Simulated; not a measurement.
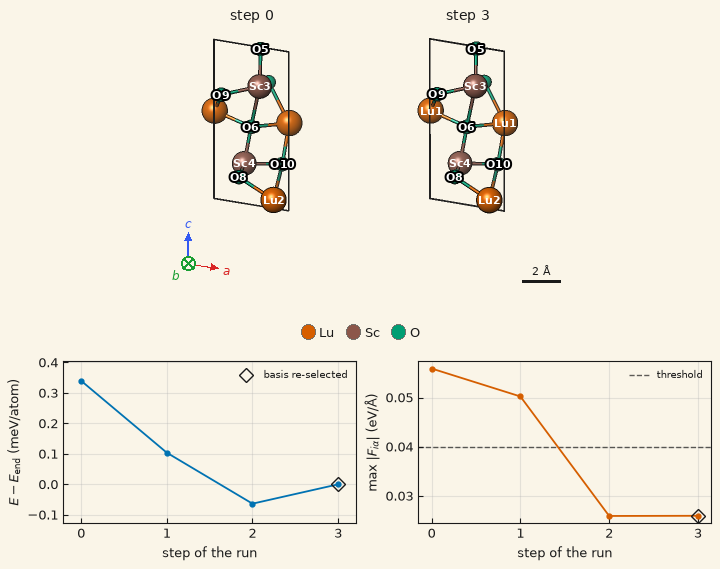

First and last geometry of a relaxation of crystalline LuScO$_{3}$ (a generated structure, set up in Cc) (coarse preliminary run), with the history of the run. Style: ball-and-stick. Shown: the cell of the calculation, along the b axis.

Method: DFT PBE, scalar-relativistic, plane waves, PAW.

Input file:
```yaml
crystal:
  lattice:
    - [2.9208399871, -2.8077091905, 0.0]
    - [2.9208399871, 2.8077091905, 0.0]
    - [-2.0138177794, 0.0, 8.3981148319]
  atoms:
    - { symbol: Lu, position: [0.0098823526, 0.7985062683, 0.5527278269] }
    - { symbol: Lu, position: [0.7985062683, 0.0098823526, 0.0527278269] }
    - { symbol: Sc, position: [0.6117989606, 0.4058914844, 0.7518804282] }
    - { symbol: Sc, position: [0.4058914844, 0.6117989606, 0.2518804282] }
    - { symbol: O, position: [0.6267118016, 0.4969537323, 0.9883968845] }
    - { symbol: O, position: [0.4969537323, 0.6267118016, 0.4883968845] }
    - { symbol: O, position: [0.7330472823, 0.916026116, 0.7871485831] }
    - { symbol: O, position: [0.3346722413, 0.0992345414, 0.1602992347] }
    - { symbol: O, position: [0.0992345414, 0.3346722413, 0.6602992347] }
    - { symbol: O, position: [0.916026116, 0.7330472823, 0.2871485831] }
basis:
  ecutwfc: 420
kpoints:
  mp_grid: { grid: [4, 4, 2] }
hamiltonian:
  xc: pbe
scf:
  occupations: { method: gaussian, width: 0.1 }
  lower_state_search: "off"
output:
  forces: true
  stress: true
  eigenvalues: true
relax:
  adjacent_minimum: "off"
  f_tol: 0.04
  max_steps: 70
  cell: { stress_tol: 0.4 }
```

Run as
```bash
dft run input.yaml --threads 1 --pin off --max-ram 2560MiB --backend cpu --events-out ev --progress --plain --runs-dir out
```

Question: Read the history and describe the run.

Answer: It converged. Over 2 accepted moves (3 points after the start) the energy falls by 0.3 meV per atom. The largest force component goes from 0.056 to 0.026 eV/Å. Pressure: −0.13 GPa at the start and 0.03 GPa at the end. At 1 point the geometry stayed and the basis and grid were re-selected for the new cell (energy shift of 0.1 meV per atom at most each time). The largest moves relative to the cell, 0.010 Å, are those of O7 and O10. O7 goes roughly along [3 0 1]. By element the largest moves are O 0.010 Å, Lu 0.008 Å, Sc 0.007 Å. The volume changes by −0.1 %, with a = b 4.051 → 4.043 Å (−0.2 %), c 8.636 → 8.676 Å (+0.5 %), α 99.7° → 99.9°, β 99.7° → 99.9°, γ 87.7° → 87.9°. Near-neighbour distances that change, for instance: Sc3–O6 2.548 → 2.565 Å, Lu1–Sc3 3.550 → 3.534 Å, Lu1–O7 2.445 → 2.460 Å, Lu1–Sc3 (another image) 3.185 → 3.199 Å. The space group stays Cc (No. 9).

Cost: the PBE cell relaxation behind this (10 atoms in its input) took 78 s of wall time on one thread of Arm Neoverse V1, with a peak memory of 0.43 GiB. The host was shared, and the program was a development build.
